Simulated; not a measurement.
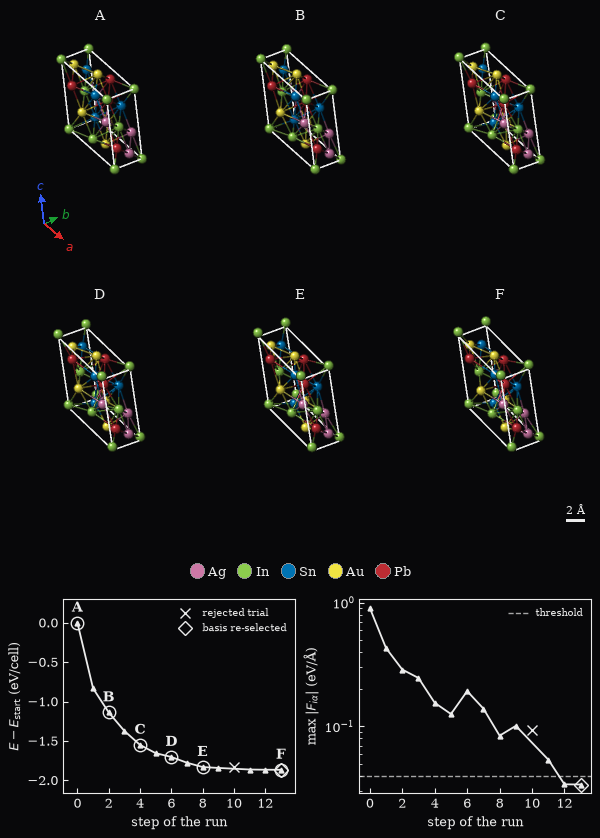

Frames of a relaxation of crystalline InAgSnPbAu (a generated structure, set up in P1) (coarse preliminary run), marked on the history of the run. Style: ball-and-stick. Shown: the cell of the calculation, slightly off an axis.

Case: elements placed on the fcc lattice with unlike neighbours.

Level of theory: DFT PBE, scalar-relativistic, plane waves, PAW. (plane-wave cutoff 420 eV; k-point mesh 2 × 2 × 2; occupations gaussian; smearing width 0.1 eV; mesh shifted by (0.5, 0.5, 0.5); no spin polarisation; cell and atoms relaxed; force threshold 0.04 eV/Å; at most 50 steps)

Describe the path.

A Sn atom moves most relative to the cell: 0.88 Å roughly along [0 1 −3]. By element the largest moves are Sn 0.88 Å, In 0.81 Å, Pb 0.75 Å, Ag 0.54 Å, Au 0.38 Å. Cell: a 8.644 → 8.693 Å (+0.6 %), b 8.644 → 9.041 Å (+4.6 %), c 8.644 → 8.931 Å (+3.3 %), α 106.6° → 107.7°, β 106.6° → 109.3°, γ 115.4° → 117.2°. Volume +0.4 %. Among the contacts that change: Ag–In 3.236 → 4.578 Å, In–Sn 3.248 → 4.351 Å, Pb–Sn 4.646 → 3.609 Å, In–Pb 4.662 → 3.638 Å. Bond angles that change, for instance: Pb–Sn–Pb 179.3° → 145.4°, Ag–Sn–Au 59.2° → 85.7°, Ag–Sn–Ag 90.0° → 112.8°. The space group stays P1 (No. 1). Over 11 accepted moves (13 points after the start) the energy falls by 1.867 eV per cell of the calculation. Largest force component: 0.91 eV/Å at the start, 0.034 eV/Å at the end. The pressure goes from −1.23 to 0.11 GPa. The line search rejected the trial step at point 10 of the run. At 1 point the geometry stayed and the basis and grid were re-selected for the new cell (energy shift of 0.9 meV per cell of the calculation at most each time). Cost: 2.1 min on 4 threads of Intel(R) Xeon(R) 6975P-C (Granite Rapids) (shared host), peak memory 2.2 GiB. From step 0 to 2: In and Sn atoms move most (0.29 Å), volume −3.9 %, energy −1.139 eV per cell of the calculation. From step 2 to 4: a Sn atom moves most (0.39 Å), volume +1.4 %, energy −0.412 eV per cell of the calculation. From step 4 to 6: a Pb atom moves most (0.38 Å), volume +2.4 %, energy −0.153 eV per cell of the calculation. From step 6 to 8: an Ag atom moves most (0.30 Å), volume +0.3 %, energy −0.128 eV per cell of the calculation. From step 8 to 13: Ag and Sn atoms move most (0.17 Å), volume +0.2 %, energy −34.9 meV per cell of the calculation.

```
step  E − E(0), meV/atom  largest force component, eV/Å  pressure, GPa  volume, Å³/atom                      note
   0                0.00                         0.9059          -1.23           24.660                          
   1              -41.66                         0.4294          -0.15           23.996                          
   2              -56.95                         0.2882           0.66           23.708                          
   3              -68.67                         0.2462           0.24           23.943                          
   4              -77.54                         0.1552           0.31           24.032                          
   5              -82.79                         0.1259           0.01           24.342                          
   6              -85.21                         0.1929          -0.05           24.611                          
   7              -88.87                         0.1394           0.09           24.536                          
   8              -91.60                         0.0842          -0.02           24.697                          
   9              -92.16                         0.1010           0.15           24.764                          
  10              -91.54                         0.0941          -0.26           24.936                  rejected
  11              -93.17                         0.0539          -0.01           24.820                          
  12              -93.30                         0.0340           0.12           24.749                          
  13              -93.35                         0.0339           0.11           24.749  same geometry, new basis
```
